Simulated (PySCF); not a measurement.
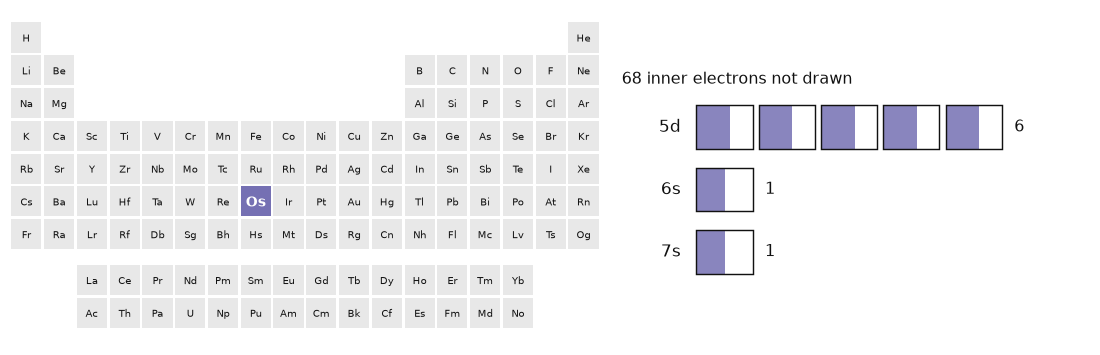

Left, the place of osmium in the periodic table; right, the outer shells of the nominal configuration: a box for each of the 2l + 1 orbitals, shaded by the share of the shell that is filled, with the electron count at the right.

**Atomic calculation, with input and output: Os**

System: Os, configuration 1s2 2s2 2p6 3s2 3p6 3d10 4s2 4p6 4d10 4f14 5s2 5p6 5d6 6s1 7s1, multiplicity 7.
Method: unrestricted CCSD(T), def2-QZVPPD with ECP60, scalar-relativistic core potential (PySCF).

## Input file
```python
from pyscf import gto, scf, dft, mp, cc
mol = gto.M(atom="Os 0 0 0", charge=0, spin=6, symmetry="D2h",
            basis="def2-QZVPPD",
            ecp="def2-QZVPPD")
mf = scf.UHF(mol)
mf.irrep_nelec = {'Ag': (5, 1), 'B1g': (1, 1), 'B2g': (1, 0), 'B3g': (1, 0), 'B1u': (1, 1), 'B2u': (1, 1), 'B3u': (1, 1)}
mf.kernel()
mycc = cc.CCSD(mf, frozen=4).run()
mycc.ccsd_t()
```

The script is an equivalent of what the driver set up; the driver started from orbitals of its own, so the log can be shorter than this script's would be, and it computed the properties (radii, ⟨L²⟩, response) afterwards. It held the occupations shell by shell, which the script's counts by irreducible representation don't always enforce.

Hardware: 1 CPU thread, shared host.

## Log (extracts)
```
CC2 = 0
CCSD nocc = (np.int64(7), np.int64(1)), nmo = (84, 84)
frozen orbitals [[0, 1, 2, 3], [0, 1, 2, 3]]
max_cycle = 100
direct = 0
conv_tol = 1e-08
conv_tol_normt = 1e-06
diis_space = 8
diis_start_cycle = 0
Init t2, MP2 energy = -0.140022363354711
Init E_corr(UCCSD) = -0.140022363356021
cycle = 1  E_corr(UCCSD) = -0.143461142286346  dE = -0.00343877893  norm(t1,t2) = 0.0327673
cycle = 2  E_corr(UCCSD) = -0.14454931396902  dE = -0.00108817168  norm(t1,t2) = 0.0128541
cycle = 3  E_corr(UCCSD) = -0.145179549912404  dE = -0.000630235943  norm(t1,t2) = 0.00591065
cycle = 4  E_corr(UCCSD) = -0.145167575466458  dE = 1.19744459e-05  norm(t1,t2) = 0.00110255
cycle = 5  E_corr(UCCSD) = -0.145170607825552  dE = -3.03235909e-06  norm(t1,t2) = 0.000431656
cycle = 6  E_corr(UCCSD) = -0.145175887628013  dE = -5.27980246e-06  norm(t1,t2) = 0.000193244
cycle = 7  E_corr(UCCSD) = -0.145175394170215  dE = 4.93457798e-07  norm(t1,t2) = 8.22516e-05
cycle = 8  E_corr(UCCSD) = -0.145175310759643  dE = 8.34105721e-08  norm(t1,t2) = 3.69258e-05
cycle = 9  E_corr(UCCSD) = -0.14517533887198  dE = -2.81123372e-08  norm(t1,t2) = 1.41996e-05
cycle = 10  E_corr(UCCSD) = -0.145175296219894  dE = 4.26520859e-08  norm(t1,t2) = 4.36177e-06
cycle = 11  E_corr(UCCSD) = -0.145175276535548  dE = 1.96843468e-08  norm(t1,t2) = 2.00359e-06
cycle = 12  E_corr(UCCSD) = -0.145175294921905  dE = -1.83863578e-08  norm(t1,t2) = 6.62061e-07
cycle = 13  E_corr(UCCSD) = -0.145175297915587  dE = -2.99368152e-09  norm(t1,t2) = 2.49138e-07
UCCSD converged
E(UCCSD) = -89.80076604400963  E_corr = -0.1451752979155868
UCCSD(T) correction = -0.00495962318813157
```

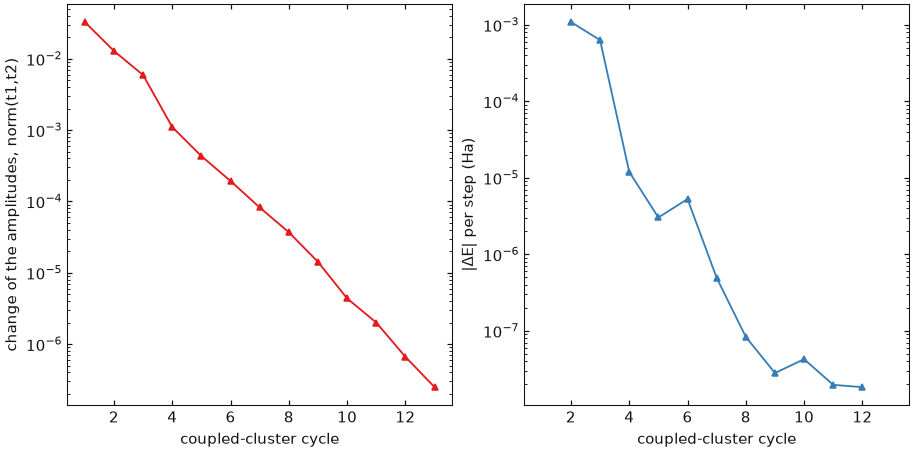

Convergence: change of the amplitudes, norm(t1,t2) and change of the energy from step to step (the smallest changes aren't drawn) against the coupled-cluster cycle. The residual falls at every step. It goes from 0.033 to 2.5×10⁻⁷ in 13 steps.

## Results in brief

- outcome: converged
- total energy (valence electrons, under a core potential): −89.805726 hartree
- CCSD correlation: −0.145175 hartree
- (T) correction: −0.004960 hartree
- CCSD energy: −89.800766 hartree
- T1 diagnostic: 0.006
- CPU time: 18 s (integrals apart)

## Remarks

This is not the ground configuration of the species.
